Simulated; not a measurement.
# Run report: MoHSe2, single-point calculation

MoHSe2 (slab, 4 atoms in the cell), computed with DFT, PBE, dispersion d3bj, plane waves, PAW, PAW set soft_1, spin-polarised.

Figures and captions count atoms from 1; the log counts them from 0 in places.

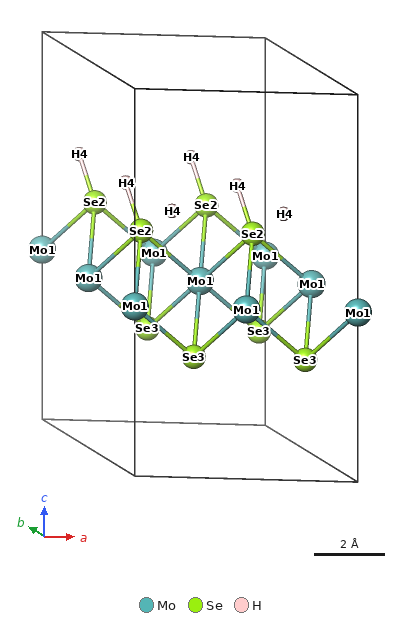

*The structure as given in the input (ball-and-stick view of the 2 × 2 repeat of the cell, with the vacuum cut short, seen slightly off an axis; atoms are numbered from 1 in the order of the input).*

Results in brief

```csv
quantity,value
outcome,converged
electrons treated,47
free energy,−15911.1833 eV
Fermi energy,1.740 eV
gap on the k-point mesh,none (metallic)
net moment of the cell,0.00 μB
integrated absolute moment,0.00 μB
largest force (length of the vector),1.456 eV/Å
hardware,"1 thread of Arm Neoverse N1, 98 GiB of memory available, shared host"
wall time,98 s
peak memory,0.58 GiB
```

Notes

Settings chosen away from the usual ones: scf.initial_density.chi_scale set to 0.1; basis.ecutwfc removed. The program warns: some starting moments were not kept.

Input file
```yaml
crystal:
  lattice:
    - [3.2339994114, 0.0, 0.0]
    - [-1.6169997057, 2.8007256461, 0.0]
    - [0.0, 0.0, 18.9720233269]
  atoms:
    - { symbol: Mo, position: [0.0, 0.0, 0.302340534] }
    - { symbol: Se, position: [0.3333333333, 0.6666666667, 0.3938443042] }
    - { symbol: Se, position: [0.6666666667, 0.3333333333, 0.2108367637] }
    - { symbol: H, position: [0.3333333333, 1.0, 0.4552428114], spin: 1.0 }
kpoints:
  mp_grid: { grid: [9, 9, 1] }
hamiltonian:
  xc: pbe
  pseudopotentials: { kind: paw, paw: { folder: soft_1 } }
  dispersion: d3bj
scf:
  occupations: { method: gaussian, width: 0.1 }
  initial_density: { chi_scale: 0.1 }
output:
  forces: true
  eigenvalues: true
magnetization:
  spin_polarized: true
efield:
  axis: 3
  dipole_correction: true
  ramp_width: 0.04
```

Launch command:
```bash
dft run input.yaml --threads 1 --pin off --max-ram 3072MiB --backend cpu --events-out ev --progress --plain --runs-dir out
```

What the program printed
```
Engine: dft, aarch64-unknown-linux-gnu
Pseudopotentials: kind: paw
Pseudopotential: Mo, paw, valence charge 14, recommended cutoff 420 eV (normal), [file]
Pseudopotential: Se, paw, valence charge 16, recommended cutoff 420 eV (normal), [file]
Pseudopotential: H, paw, valence charge 1, recommended cutoff 420 eV (normal), [file]
Functional definition: PBE
  parameter kappa = 0.804
  parameter beta = 0.06672455060314922
  exchange = pbe_x(kappa = kappa, mu = beta*pi^2/3)
  correlation = pbe_c(beta = beta)
Crystal: 4 atoms, lattice volume = 171.840 Å³
Basis set: ecut = 420 eV, 3435 PW (Γ), exchange–correlation on 48×48×256 points (8 copies of the dense FFT grid, shifted against one another)
Bands: 29, of which v1, the nominal top of the filled ones, is band 24 counted from 1 (23 counted from 0)
Symmetry: 1 space group operations
k-points: 41 of 81 (time reversal used)
Non-local potential: Mo, projectors of the file, l = 0: 3, l = 1: 2, l = 2: 2, l = 3: 1
Non-local potential: Se, projectors of the file, l = 0: 2, l = 1: 2, l = 2: 3, l = 3: 1
Non-local potential: H, projectors of the file, l = 0: 2, l = 1: 1
PAW form: soft (Blöchl's): semilocal exchange-correlation on the pseudo side does not see the compensation charge
PAW one-centre angular grid: Mo, 590 points (default); XC on 64 Gauss nodes
PAW one-centre angular grid: Se, 590 points (default); XC on 64 Gauss nodes
PAW one-centre angular grid: H, 110 points (default); XC on 64 Gauss nodes
Initial density: superposition of atomic densities (chi_scale 0.1, normalization cell)
Starting moments: Σ|m| = 1 μB on 1 of 4 sites
Initial wavefunctions: pseudopotential atomic-orbital guess
Functional: x = pbe(κ = 0.804, μ = 0.2195149727645171), c = pbe(β = 0.06672455060314922)
SCF iter   1: F=—  HF=-15911.424678 eV  |F-HF|=—  |Δ(HF+E_count)|=         —  Δρ=2.27e-2 (↑1.99e-2 ↓2.27e-2)  dr2=3.84e0  dr2_m=1.50e-1  M=0.340 μB ∫|m|=0.482 μB  β_m=0.30  ethr=3.10e-3  p=-0.001 e·Å  D=-8.06e-4 V/Å  ΔV_dip=0.02 eV  dr2_dipole=1.74e-1  V_vac-E_F(+/−)=5.15/5.14 eV  ⟨swp⟩=8.9  Hψ=11677  notcnv=0
efield: sawtooth ramp at fractional position 0.8130 (placed from the atoms, in the widest stretch of the axis that holds none; the zero of the levels goes with the place), width 0.0400; the density the first Hamiltonian is built on has a dipole p = -0.001 e·Å; the dipole correction subtracts the counter field D = -8.06e-4 V/Å, which shifts the + side's vacuum level by +0.02 eV against the − side's; the planar-averaged density in the ramp window peaks in size at 5.7e-6 e/Å³
preconditioner: auto → LDOS  [metal: Δε(μ)=0.055 eV  Ē_g=9.171 eV  σ=0.100 eV  W_gap=0.30  n_scr=12 (ndim 8)  ℏωp=12.3 eV  f_vac=0.608  D(μ)=1.80/eV (n_scr^D=8)]
spin=Collinear: LDOS preconditioning applied to the charge; magnetization (m = ρ↑ − ρ↓) channel mixes plain (no charge-response kernel on spin).
SCF iter   2: F=—  HF=-15911.086745 eV  |F-HF|=—  |Δ(HF+E_count)|=   3.38e-1  Δρ=1.64e-2 (↑1.28e-2 ↓1.64e-2)  dr2=1.36e0  dr2_m=1.13e-1  M=0.276 μB ∫|m|=0.393 μB  β_m=0.30  ethr=3.10e-3  p=0.012 e·Å  D=1.27e-2 V/Å  ΔV_dip=-0.24 eV  dr2_dipole=2.66e-2  V_vac-E_F(+/−)=4.75/4.99 eV  ⟨swp⟩=2.4  Hψ=3874  notcnv=0  defer=81  κ⁻¹=1.0e0(r=1)
SCF iter   3: F=—  HF=-15910.963809 eV  |F-HF|=—  |Δ(HF+E_count)|=   1.23e-1  Δρ=1.02e-2 (↑6.36e-3 ↓1.02e-2)  dr2=1.39e-1  dr2_m=8.02e-2  M=0.222 μB ∫|m|=0.321 μB  β_m=0.30  ethr=2.88e-3  p=0.030 e·Å  D=3.17e-2 V/Å  ΔV_dip=-0.60 eV  dr2_dipole=5.52e-3  V_vac-E_F(+/−)=4.21/4.81 eV  ⟨swp⟩=2.5  Hψ=3386  notcnv=0  defer=82  κ⁻¹=1.5e-2(r=2)
SCF iter   4: F=—  HF=-15911.043841 eV  |F-HF|=—  |Δ(HF+E_count)|=   8.00e-2  Δρ=7.44e-3 (↑4.78e-3 ↓7.44e-3)  dr2=4.19e-2  dr2_m=5.46e-2  M=0.172 μB ∫|m|=0.262 μB  β_m=0.30  ethr=2.97e-4  p=0.037 e·Å  D=3.88e-2 V/Å  ΔV_dip=-0.74 eV  dr2_dipole=3.64e-3  V_vac-E_F(+/−)=4.01/4.75 eV  ⟨swp⟩=2.0  Hψ=3862  notcnv=0  defer=83  κ⁻¹=3.6e-3(r=3)
SCF iter   5: F=—  HF=-15911.095051 eV  |F-HF|=—  |Δ(HF+E_count)|=   5.12e-2  Δρ=5.87e-3 (↑3.96e-3 ↓5.87e-3)  dr2=2.21e-2  dr2_m=3.63e-2  M=0.138 μB ∫|m|=0.217 μB  β_m=0.30  ethr=8.92e-5  p=0.039 e·Å  D=4.16e-2 V/Å  ΔV_dip=-0.79 eV  dr2_dipole=2.91e-3  V_vac-E_F(+/−)=3.93/4.72 eV  ⟨swp⟩=2.0  Hψ=3057  notcnv=0  defer=82  κ⁻¹=2.9e-4(r=4)
SCF iter   6: F=—  HF=-15911.126393 eV  |F-HF|=—  |Δ(HF+E_count)|=   3.13e-2  Δρ=4.37e-3 (↑3.59e-3 ↓4.37e-3)  dr2=4.97e-3  dr2_m=2.45e-2  M=0.112 μB ∫|m|=0.181 μB  β_m=0.30  ethr=4.70e-5  p=0.039 e·Å  D=4.14e-2 V/Å  ΔV_dip=-0.79 eV  dr2_dipole=2.43e-4  V_vac-E_F(+/−)=3.92/4.71 eV  ⟨swp⟩=2.0  Hψ=3040  notcnv=0  defer=81  κ⁻¹=2.1e-5(r=5)
SCF iter   7: F=—  HF=-15911.145616 eV  |F-HF|=—  |Δ(HF+E_count)|=   1.92e-2  Δρ=3.44e-3 (↑3.02e-3 ↓3.44e-3)  dr2=1.30e-3  dr2_m=1.64e-2  M=0.091 μB ∫|m|=0.151 μB  β_m=0.30  ethr=1.06e-5  p=0.039 e·Å  D=4.15e-2 V/Å  ΔV_dip=-0.79 eV  dr2_dipole=1.68e-4  V_vac-E_F(+/−)=3.92/4.71 eV  ⟨swp⟩=2.0  Hψ=3268  notcnv=0  defer=81  κ⁻¹=1.4e-5(r=6)
SCF iter   8: F=—  HF=-15911.158292 eV  |F-HF|=—  |Δ(HF+E_count)|=   1.27e-2  Δρ=2.72e-3 (↑2.55e-3 ↓2.72e-3)  dr2=3.37e-4  dr2_m=1.09e-2  M=0.075 μB ∫|m|=0.127 μB  β_m=0.47  ethr=2.76e-6  p=0.039 e·Å  D=4.06e-2 V/Å  ΔV_dip=-0.77 eV  dr2_dipole=2.38e-5  V_vac-E_F(+/−)=3.95/4.72 eV  ⟨swp⟩=2.2  Hψ=3178  notcnv=0  defer=82
Mixer restart at iter 8: flushing history
spin-set hold released at iteration 8 (site moments contracting): the magnetisation degrees of freedom join the quasi-Newton model from the next iteration; the mixer history was flushed
SCF iter   9: F=—  HF=-15911.170413 eV  |F-HF|=—  |Δ(HF+E_count)|=   1.21e-2  Δρ=2.02e-3 (↑1.72e-3 ↓2.02e-3)  dr2=6.95e-4  dr2_m=5.47e-3  M=0.054 μB ∫|m|=0.094 μB  β_m=0.65  ethr=7.16e-7  p=0.038 e·Å  D=4.03e-2 V/Å  ΔV_dip=-0.76 eV  dr2_dipole=1.25e-4  V_vac-E_F(+/−)=3.96/4.72 eV  ⟨swp⟩=3.0  Hψ=3716  notcnv=0  defer=82
density mixer auto → msr1: a metal under ldos (density of states about μ 0.98 of a free-electron gas's, 12 screened modes)
SCF iter  10: F=—  HF=-15911.182942 eV  |F-HF|=—  |Δ(HF+E_count)|=   1.25e-2  Δρ=2.85e-4 (↑2.38e-4 ↓2.85e-4)  dr2=1.26e-4  dr2_m=9.52e-5  M=0.008 μB ∫|m|=0.018 μB  β_m=0.79  ethr=7.16e-7  p=0.036 e·Å  D=3.82e-2 V/Å  ΔV_dip=-0.72 eV  dr2_dipole=1.92e-5  V_vac-E_F(+/−)=4.00/4.73 eV  ⟨swp⟩=3.9  Hψ=4767  notcnv=0  defer=82
SCF iter  11: F=—  HF=-15911.183270 eV  |F-HF|=—  |Δ(HF+E_count)|=   3.28e-4  Δρ=9.60e-5 (↑6.37e-5 ↓9.60e-5)  dr2=2.48e-5  dr2_m=7.70e-6  M=0.002 μB ∫|m|=0.005 μB  β_m=0.81  ethr=2.68e-7  p=0.036 e·Å  D=3.76e-2 V/Å  ΔV_dip=-0.71 eV  dr2_dipole=5.62e-6  V_vac-E_F(+/−)=4.01/4.72 eV  ⟨swp⟩=2.9  Hψ=3862  notcnv=0  defer=83
SCF iter  12: F=—  HF=-15911.183280 eV  |F-HF|=—  |Δ(HF+E_count)|=   1.00e-5  Δρ=2.95e-5 (↑2.95e-5 ↓2.51e-5)  dr2=2.68e-6  dr2_m=8.98e-7  M=0.001 μB ∫|m|=0.002 μB  β_m=0.82  ethr=5.27e-8  p=0.036 e·Å  D=3.75e-2 V/Å  ΔV_dip=-0.71 eV  dr2_dipole=9.41e-8  V_vac-E_F(+/−)=4.01/4.72 eV  ⟨swp⟩=2.1  Hψ=4163  notcnv=0  defer=84
SCF iter  13: F=—  HF=-15911.183281 eV  |F-HF|=—  |Δ(HF+E_count)|=   1.90e-6  Δρ=9.50e-6 (↑7.73e-6 ↓9.50e-6)  dr2=1.64e-7  dr2_m=1.02e-7  M=0.000 μB ∫|m|=0.001 μB  β_m=0.91  ethr=5.71e-9  p=0.036 e·Å  D=3.74e-2 V/Å  ΔV_dip=-0.71 eV  dr2_dipole=3.18e-8  V_vac-E_F(+/−)=4.02/4.72 eV  ⟨swp⟩=2.8  Hψ=4780  notcnv=0  defer=84
SCF iter  14: F=—  HF=-15911.183282 eV  |F-HF|=—  |Δ(HF+E_count)|=   1.76e-7  Δρ=3.70e-6 (↑3.70e-6 ↓3.53e-6)  dr2=4.06e-8  dr2_m=1.67e-8  M=0.000 μB ∫|m|=0.000 μB  β_m=0.95  ethr=2.13e-10  p=0.035 e·Å  D=3.74e-2 V/Å  ΔV_dip=-0.71 eV  dr2_dipole=5.59e-9  V_vac-E_F(+/−)=4.02/4.72 eV  ⟨swp⟩=13.7  Hψ=11456  notcnv=0
SCF iter  15: F=—  HF=-15911.183282 eV  |F-HF|=—  |Δ(HF+E_count)|=   2.32e-8  Δρ=1.28e-6 (↑1.26e-6 ↓1.28e-6)  dr2=9.73e-9  dr2_m=1.47e-9  M=0.000 μB ∫|m|=0.000 μB  β_m=0.86  ethr=8.63e-11  p=0.036 e·Å  D=3.74e-2 V/Å  ΔV_dip=-0.71 eV  dr2_dipole=4.56e-10  V_vac-E_F(+/−)=4.02/4.72 eV  ⟨swp⟩=5.0  Hψ=8013  notcnv=0
SCF iter  16: F=—  HF=-15911.183282 eV  |F-HF|=—  |Δ(HF+E_count)|=   1.17e-9  Δρ=4.39e-7 (↑4.15e-7 ↓4.39e-7)  dr2=6.02e-10  dr2_m=2.20e-10  M=0.000 μB ∫|m|=0.000 μB  β_m=0.89  ethr=2.07e-11  p=0.036 e·Å  D=3.74e-2 V/Å  ΔV_dip=-0.71 eV  dr2_dipole=1.85e-10  V_vac-E_F(+/−)=4.02/4.72 eV  ⟨swp⟩=4.8  Hψ=7189  notcnv=0
SCF iter  17: F=-15911.183282 eV  HF=-15911.183282 eV  |F-HF|=7.28e-12  |Δ(HF+E_count)|=  3.67e-10  Δρ=1.58e-7 (↑1.28e-7 ↓1.58e-7)  dr2=1.18e-10  dr2_m=1.97e-11  M=0.000 μB ∫|m|=0.000 μB  ethr=1.28e-12  p=0.036 e·Å  D=3.74e-2 V/Å  ΔV_dip=-0.71 eV  dr2_dipole=1.08e-12  V_vac-E_F(+/−)=4.02/4.72 eV  ⟨swp⟩=2.9  Hψ=4976  notcnv=0
SCF 1 converged in 17 iterations: F = -15911.183282 eV  dr2 = 1.18e-10
  greatest PAW one-centre occupation: 1.000 electrons in one spin orbital (limit 2), on the Se atom at site 1 (counted from 0), in its partial waves of l = 2
```

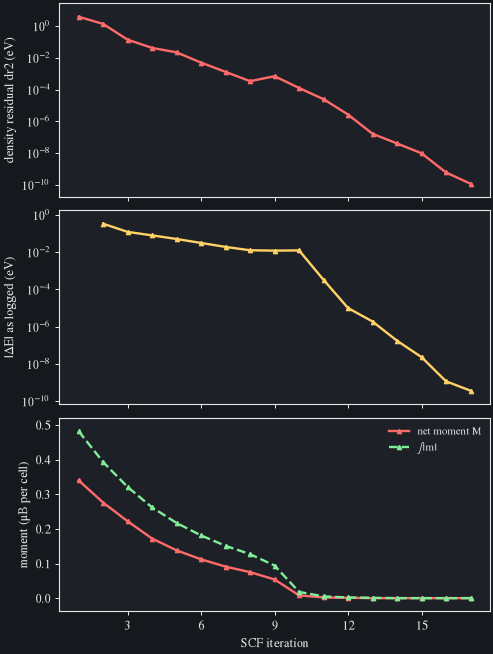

*Convergence of the self-consistent field: density residual dr2, size of the energy change and magnetic moment against the SCF iteration.*

The residual comes down, with one marked jump up, by a factor of about 2, at step 9. The net moment goes from 0.3 to 0.0 μB per cell, and ∫|m| falls to zero.

```
WARN: the starting moments were not kept: the SCF closed with an absolute magnetisation of 8.7e-6 μB, where they sum to 1 μB in size (1 site). That is at most 0.1 of that sum. Measured as dr2_m measures the in/out step, that magnetisation stands 1.2e-11 eV from none, at or under the dr2_threshold of 1.0e-7 eV: it is no larger than a step whose dr2_m would equal this threshold. The system may hold no moment; this SCF shows only that its start led to no more than that. To try another start: raise the starting moments (crystal.atoms[].spin, magnetization.per_species, magnetization.initial_magnetization, or on a non-collinear deck that types none of these the spinor_matrix: blocks that start its atoms; where the total moment is fixed, keep their sum and leave initial_magnetization as it is; typed ones take the place of any that the run laid by itself, positive ones on a crystal's lanthanoids without a Hubbard term where scf.initial_density.shell_occupations: [] is typed) or, if the notice of its spin-set hold's release reads "site moments contracting" or "site moments show no strong build", lengthen the hold (scf.mixing.spin_hold: { on: { confirm: 4 } }). Each may lead to a state that holds a moment. A second SCF, from the converged charge density, with the starting moments and any scf.initial_density.shell_occupations laid on it anew, would have followed, and was not run: the deck does not ask for one (magnetization.retry_lost_moments is false, the default). To let it run, set magnetization.retry_lost_moments: true and run the deck again, where that key's refused combinations let it; where memory then withholds it, that run's warning says so.
SCF converged after 17 iterations
Magnetization: 0.0000 μB (23.5000 up, 23.5000 down)
Absolute magnetization: 0.0000 μB (∫|ρ↑−ρ↓|, with the PAW one-centre terms)
Spin contamination: 0.0000 ħ² per cell (⟨S²⟩ above its minimum at these occupations)
Per-site moments (μB) at R_I (Å): [(4.279916193264511e-6, 1.0516717410803271), (-1.1177082393662851e-8, 0.6546893801968332), (-9.99066934770614e-7, 1.0516717416132122), (-1.6469920112026798e-7, 0.6546893801968332)]
Free energy (F): -15911.183282 eV
Harris-Foulkes:  -15911.183282 eV  (|F-HF|=7.28e-12)
Internal energy: -15911.175536 eV  (E = F + TS)
E sigma→0 (E₀):  -15911.179409 eV
Entropy (-TS):   -0.007746 eV (-1.936 meV/atom)
Fermi energy:    1.740415 eV
Dipole field:    D = 0.037388 V/Å  (p = 0.035506 e·Å, saw-weighted, corrected)
Work function:   Φ+ = 4.0154 eV   Φ− = 4.7248 eV
Levels:          The Fermi level and band energies are counted from a zero that moves with the ramp; work functions are not
--- Per-component energies (eV) ---
  E_band       = -1331.569557
  E_kinetic    = 658.799581
  E_local      = -41335.662857  (includes V_loc(G=0)·N_el)
  E_nonlocal   = -557.969757
  E_hartree    = 20426.124192
  E_xc         = -355.806497
  E_vxc        = -412.732703  (∫ρ·V_xc dr)
  E_paw        = -7473.024808  (= ΣΔE_a)
  E_vpaw       = -537.165972  (= ΣTr[D̂ρ^β])
  E_aug_tail   = -0.001555  (compensation charges beyond the density's cutoff)
  E_efield     = 0.000664  (sawtooth field / dipole correction)
  E_vefield    = 0.916342  (∫n·V_field dr)
  E_ewald      = 12727.522663
  E_disp       = -1.157162  (pairwise vdW)
  E_smearing   = -0.007746  (= −TS)
  E_closure    = -0.000000  (closes the sum)
  Σ components = -15911.183282   (vs F -15911.183282, Δ=0.00e0)
--- Forces (eV/Å), atoms counted from 1 ---
  atom   1  Mo    -0.25075990    -0.84479395    -1.15883919
  atom   2  Se    -0.13505868     0.34440924     0.96564989
  atom   3  Se    -0.03474744     0.26957674     0.20726698
  atom   4  H      0.42055565     0.23080744    -0.01406357
  max |Σ_I F_I| component: 1.41e-5 eV/Å
--- Band table (eV; the first three rows and the last of 82) ---
  k-point 0 ↑: bands = ["-59.6038", "-47.0221", "-46.9935", "-46.9798", "-46.9032", "-46.8967", "-46.3371", "-46.3360", "-46.2923", "-46.2819", "-46.2679", "-33.7734", "-33.5771", "-33.5517", "-13.9836", "-12.6659", "-5.6563", "-2.6816", "-1.1963", "-1.1752", "0.0689", "1.1284", "1.1816", "1.8724", "2.2788", "3.9545", "4.7371", "5.0266", "5.8926"]
  k-point 1 ↑: bands = ["-59.6003", "-47.0222", "-46.9935", "-46.9793", "-46.9028", "-46.8968", "-46.3370", "-46.3354", "-46.2925", "-46.2820", "-46.2676", "-33.7663", "-33.5945", "-33.5791", "-13.8136", "-12.5383", "-5.4962", "-2.8756", "-1.3017", "-1.0704", "0.0424", "0.4063", "0.7263", "1.5774", "2.5235", "3.6915", "4.6966", "4.8779", "6.1742"]
  k-point 2 ↑: bands = ["-59.5916", "-47.0225", "-46.9934", "-46.9782", "-46.9018", "-46.8970", "-46.3368", "-46.3338", "-46.2929", "-46.2822", "-46.2670", "-33.7502", "-33.6816", "-33.6021", "-13.3467", "-12.1775", "-5.2014", "-3.2404", "-2.0650", "-1.1578", "-0.8862", "0.2185", "0.3543", "1.0953", "2.6835", "3.2177", "4.7235", "5.4641", "6.7757"]
  k-point 40 ↓: bands = ["-59.5765", "-47.0215", "-46.9931", "-46.9792", "-46.9017", "-46.8945", "-46.3355", "-46.3327", "-46.2932", "-46.2831", "-46.2653", "-33.8547", "-33.7005", "-33.6358", "-12.5118", "-11.3498", "-4.6908", "-4.4464", "-3.3141", "-2.1853", "-1.6326", "-0.8925", "0.5933", "2.0013", "3.1676", "3.4945", "4.7582", "6.0083", "7.1446"]
```

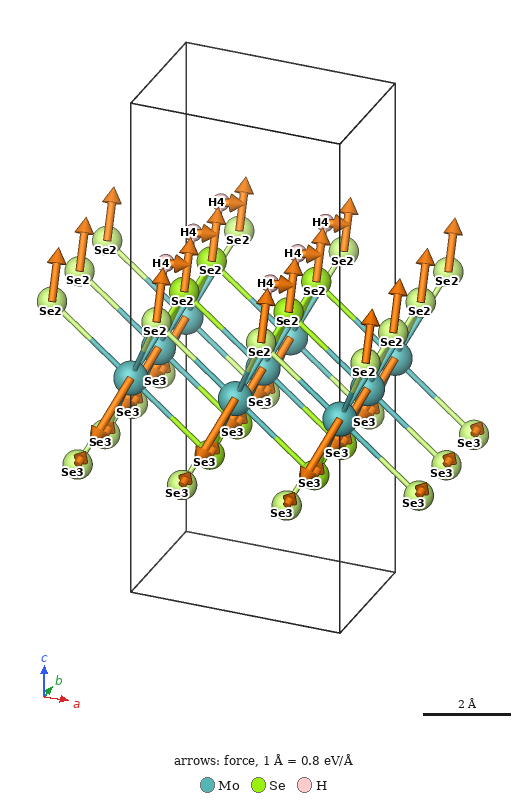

*Forces on the atoms as orange arrows (ball-and-stick view of the 2 × 2 repeat of the cell, with the vacuum cut short, seen slightly off an axis; neighbours outside the cell are drawn fainter; atoms are numbered from 1 in the order of the input).*

The largest act on Mo1 (1.46 eV/Å); Se2 (1.03 eV/Å); H4 (0.48 eV/Å). The geometry is not a stationary point of this energy.
